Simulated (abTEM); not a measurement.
# Intensity of 001 against tilt in TiS₂

TiS₂ (space group P3̄m1, No. 164), a = 3.414 Å and c = 6.196 Å. A beam of 300 keV electrons is tilted in steps through the Bragg condition of 001 (1.0 on the axis, a tilt of 1.59 mrad), in a multislice simulation (abTEM) with the atoms at rest. It is also turned 46 mrad off the zone axis [210], so that at the Bragg condition 82 % or more of the intensity stays in the row of reflections through the direct beam and 001.

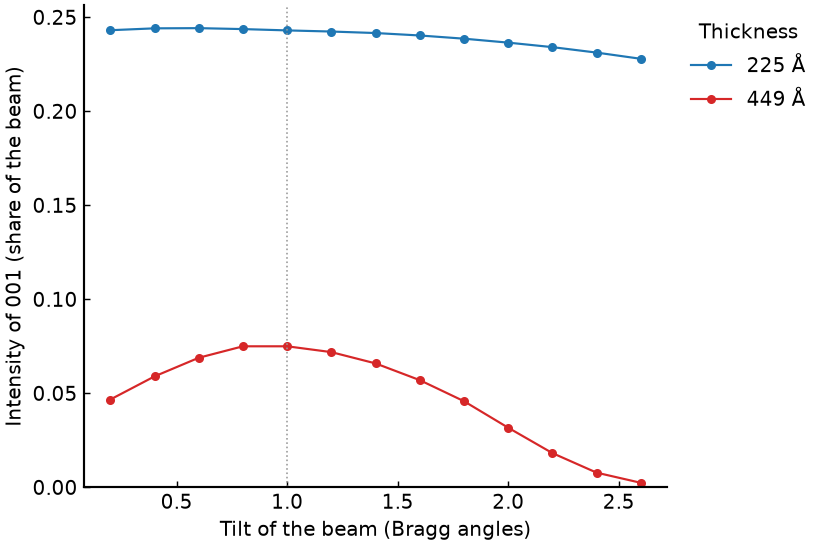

Behind 225 Å the curve is nearly flat, at about 24 %. Behind 449 Å the highest value shown is 7.5 %, at 0.8 and 1.0 Bragg angles.

Cost of the run (abTEM, rocking curves, TiS2): 31 s of wall time on 1 thread of Arm Neoverse V2, shared host.
